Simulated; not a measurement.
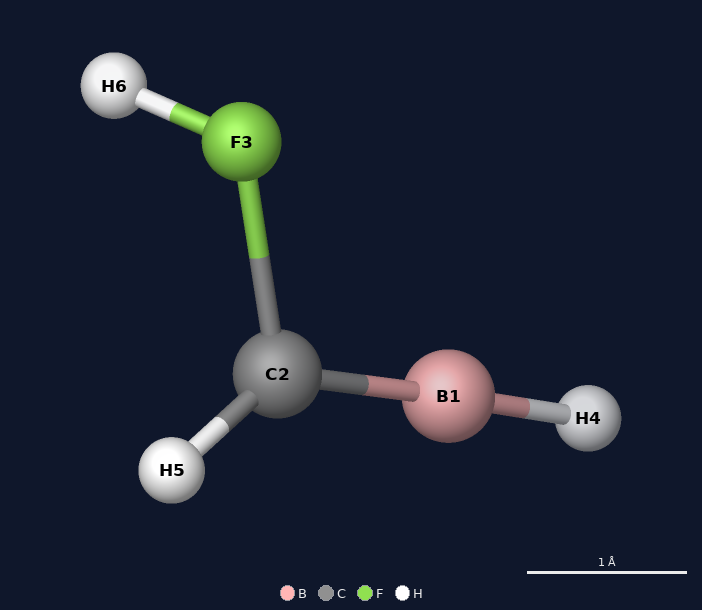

Atoms carry their numbers in the input. The species has charge +1 and is a spin singlet. The computed structure is the end point of a PBE0-D4/def2-TZVP optimisation. No frequency run is at hand to confirm it as a minimum.

Estimate the angles C2–B1–H4, B1–C2–F3, B1–C2–H5, F3–C2–H5, C2–F3–H6.

```json
{"angle": "C2–B1–H4", "degrees": "178.4"}
{"angle": "B1–C2–F3", "degrees": "112.6"}
{"angle": "B1–C2–H5", "degrees": "139.9"}
{"angle": "F3–C2–H5", "degrees": "107.0"}
{"angle": "C2–F3–H6", "degrees": "111.7"}
```

Timing: the PBE0-D4/def2-TZVP run behind this (6 atoms in its input) took 63 s (wall time) on 2 threads of Arm Neoverse N1. The host was shared with other jobs. The program was a development build.
